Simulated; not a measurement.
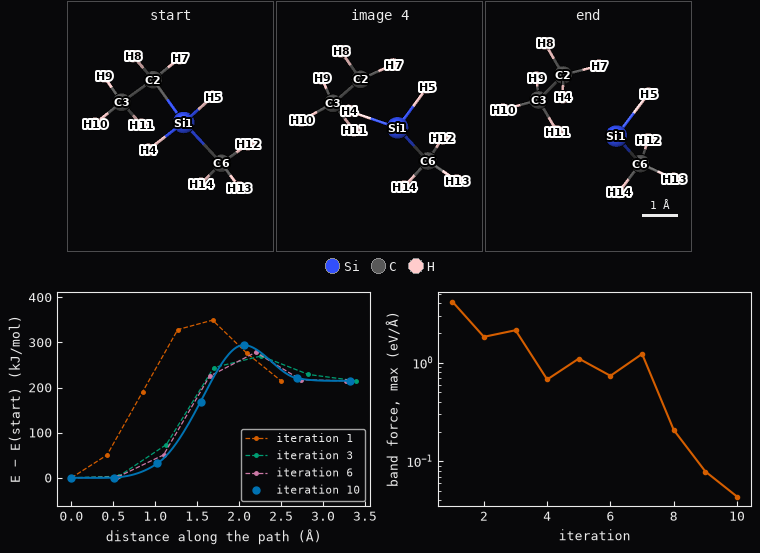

A search for the minimum-energy path of C$_{3}$H$_{10}$Si by the nudged elastic band. Images are numbered from 0 (start) to 6 (end). The plot follows the band through its iterations. Style: ball-and-stick. Shown from a free direction.

Level of theory: RKS PBE0-D4/def2-SVP.

Input
```yaml
crystal:
  periodic: [false, false, false]
  atoms:
    - {symbol: Si, position_ang: [-0.051717, 1.095033, 0.414270]}
    - {symbol: C, position_ang: [1.016282, -0.444583, 0.544277]}
    - {symbol: C, position_ang: [1.065242, -1.272884, -0.736526]}
    - {symbol: H, position_ang: [0.505102, 1.987016, -0.645176]}
    - {symbol: H, position_ang: [-0.004609, 1.842176, 1.704452]}
    - {symbol: C, position_ang: [-1.828905, 0.675992, -0.002279]}
    - {symbol: H, position_ang: [0.642362, -1.051872, 1.376555]}
    - {symbol: H, position_ang: [2.025658, -0.131316, 0.832639]}
    - {symbol: H, position_ang: [1.713052, -2.146699, -0.628464]}
    - {symbol: H, position_ang: [1.445331, -0.685392, -1.576779]}
    - {symbol: H, position_ang: [0.073575, -1.637122, -1.017418]}
    - {symbol: H, position_ang: [-2.264116, 0.023269, 0.758771]}
    - {symbol: H, position_ang: [-2.438938, 1.580451, -0.058378]}
    - {symbol: H, position_ang: [-1.898221, 0.165931, -0.966042]}
basis:
  gaussian: {orbitals: def2-SVP}
hamiltonian: {xc: pbe0, dispersion: d4}
neb:
  images: 5
  climbing: true
  max_iterations: 40
  initial_path: idpp
  final_atoms:
    - {symbol: Si, position_ang: [-0.557335, 1.999353, 0.267213]}
    - {symbol: C, position_ang: [1.307735, -0.251754, 0.312330]}
    - {symbol: C, position_ang: [1.096970, -1.255410, -0.801075]}
    - {symbol: H, position_ang: [1.099454, 0.780712, -0.061621]}
    - {symbol: H, position_ang: [-0.429830, 1.793440, 1.775275]}
    - {symbol: C, position_ang: [-1.925042, 0.704291, 0.012604]}
    - {symbol: H, position_ang: [0.685147, -0.454823, 1.183197]}
    - {symbol: H, position_ang: [2.346944, -0.202502, 0.644851]}
    - {symbol: H, position_ang: [1.362651, -2.261827, -0.469334]}
    - {symbol: H, position_ang: [1.710962, -1.019497, -1.672499]}
    - {symbol: H, position_ang: [0.054125, -1.279790, -1.123627]}
    - {symbol: H, position_ang: [-1.816861, -0.218051, 0.587073]}
    - {symbol: H, position_ang: [-2.836322, 1.198105, 0.384325]}
    - {symbol: H, position_ang: [-2.098499, 0.467753, -1.038810]}
```

Run as
```bash
dft run in.yaml --threads 4 --pin off --events-out ev --progress --plain --max-ram 9574MiB
```

**How did the profile develop, and is the result final?**

The run is converged, with reservations. The band converged in 10 iterations. The largest component of the band force went from 4.2 to 0.044 eV/Å. The climbing image converged on the top of the path. The largest force component is 0.27 eV/Å at the start and 0.29 eV/Å at the end; unless such forces sit on atoms held in place, that end is no minimum, and the barrier measured from it can be far off. The first iteration put the highest image at 349.4 kJ/mol. The energy climbs by 294.1 kJ/mol to image 4 and then falls by 79.1 kJ/mol, so the end point sits at +215.0 kJ/mol.

Cost: 93 s on 4 threads of Arm Neoverse V2, on a shared host.
